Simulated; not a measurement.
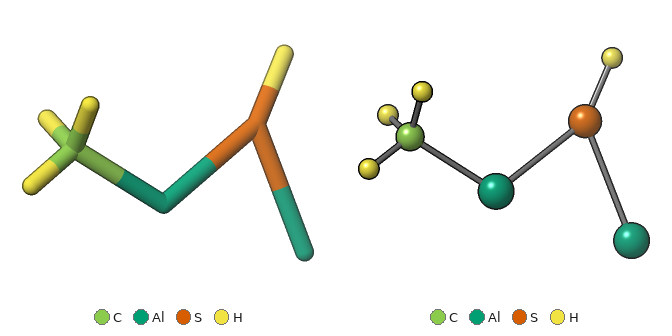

Both panels show the same species.

The computed structure is the end point of a PBE-D4/def2-SVP optimisation. No frequency run is at hand to confirm it as a minimum.

Description:

The molecule is CH₄Al₂S. Coordination, clear cases only: 1 C tetrahedral; 1 Al bent.

The calculation behind this (8 atoms in its input) needed 15 s of wall time on 2 threads of Arm Neoverse V1. The host was shared, so the time is rough. The program was a development build.
